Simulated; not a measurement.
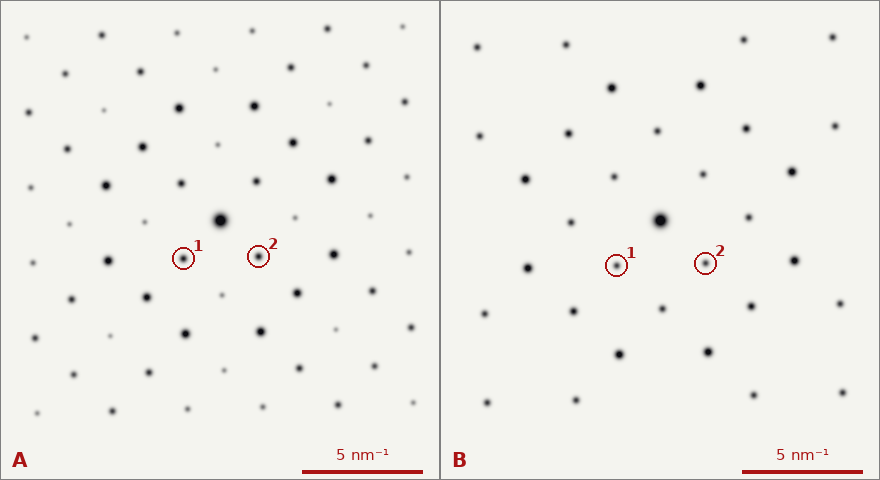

Kinematic electron diffraction patterns (200 kV, B = 0.5 Å², same scale) along [110] of the run's own cell, for the start and the end of one relaxation of GaP2 with the program, DFT PBE, scalar-relativistic, plane waves, PAW. k mesh 10×10×10. The start is a generated model structure, and the relaxation ends in the nearest stationary point of its symmetry, not necessarily the ground state. Spot 1 is -1 1 0 and spot 2 is 0 0 1 in both.

Start structure:

```
Ga P
1.0
    -3.16446    3.16446    2.63410
     3.16446   -3.16446    2.63410
     3.16446    3.16446   -2.63410
Ga P
2 4
Cartesian
  0.0000 0.0000 1.3171
  0.0000 0.0000 3.9512
  1.0569 4.2214 0.0000
  2.1075 1.0569 0.0000
  2.1075 -1.0569 2.6341
  1.0569 2.1075 2.6341
```

**Which pattern belongs to the start structure, and which to the relaxed one?**

A is the start: its cell gives d(1) = 4.475 Å, d(2) = 4.475 Å and an angle of 90.0°. B is the relaxed structure, with d(1) = 3.788 Å (-15.4 %), d(2) = 3.788 Å (-15.4 %) and 90.0°.

**Name reflections whose intensity changes strongly on relaxation.**

2 -2 2 fades out of sight; 1 -1 1 goes from 2.9 to 26 % of the strongest spot; 1 -1 0 goes from 40 to 21 % of the strongest spot.

**What did the relaxation do to the structure and the energy?**

The volume changed by -5.3 % to 16.66 Å³ an atom; with the mean shift removed, the atoms moved by up to 0.15 Å relative to the cell; the space group stayed I4/mcm (No. 140); the free energy fell by 500 meV an atom. Relaxed cell: a = 5.146 Å, b = 5.146 Å, c = 5.146 Å, α = 117.27°, β = 117.27°, γ = 94.80°.

Cost: the PBE cell relaxation behind this (6 atoms in its input) took 3.5 min of wall time on one thread of Intel Xeon 6975P-C (Granite Rapids), with a peak memory of 0.56 GiB. Command: `dft run input.yaml --threads 1 --pin off --max-ram 2560MiB --backend cpu --events-out ev --progress --plain --runs-dir out`. The host was shared, so the time is rough. The program was a development build.
